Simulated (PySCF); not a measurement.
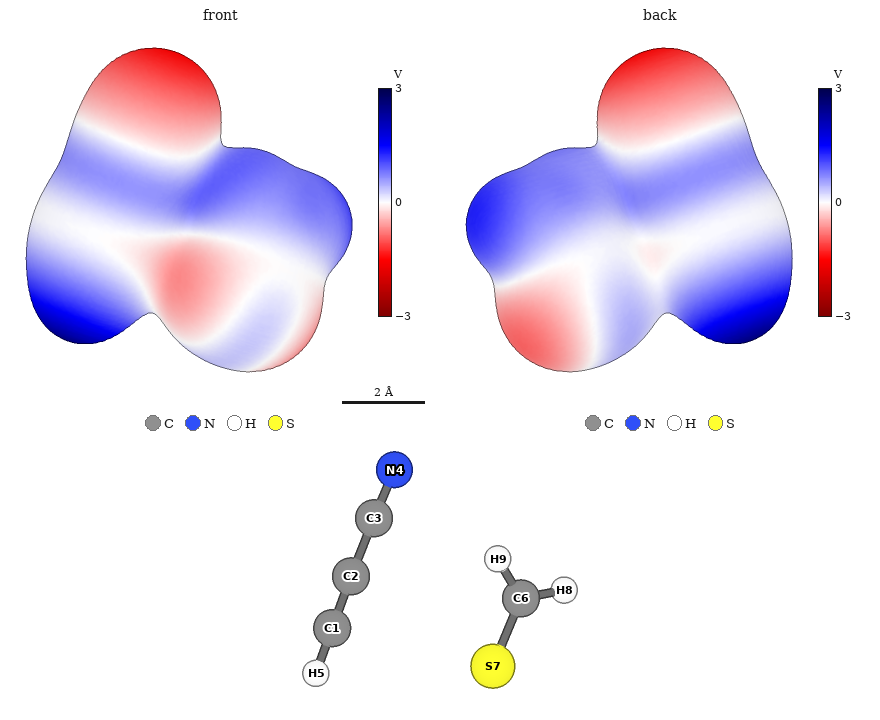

Figure. C$_{3}$HN···CH$_{2}$S (SMILES C#CC#N.C=S). The electrostatic potential painted on the density surface at 0.002 e/bohr³, seen from the front and from behind; red is negative and blue positive. The bare structure is drawn below in the same view.

Geometry: GFN2-xTB.

Theory: PBE0-D3(BJ)/def2-TZVP, SCF density, gas phase (PySCF).

```
atom    x (Å)    y (Å)    z (Å)
   C  -1.2548   0.2756   0.1547
   C  -0.0719   0.0560   0.1139
   C   1.2633  -0.2095   0.0323
   N   2.3843  -0.4433  -0.0594
   H  -2.2861   0.4665   0.1897
   C   0.3761  -1.2399  -3.3786
   S  -1.2100  -1.0976  -3.1759
   H   0.8253  -1.1895  -4.3619
   H   1.0453  -1.3889  -2.5410
```

### Which sites attract a positive test charge, and which a negative one?

A positive charge is drawn to the negative regions and a negative charge to the positive ones. The most negative region (about −1.4 V, or −32 kcal/mol for a unit charge) lies over N4, the most positive (about +2.4 V, or +55 kcal/mol for a unit charge) over H5. N4 is a likely acceptor of a hydrogen bond.

Run time: the PySCF run behind this (9 atoms in its input) took 2.3 min of wall time on one thread of Intel Xeon at 2.5 GHz, with a peak memory of 0.61 GiB. The host was shared with other jobs, which can slow a run.
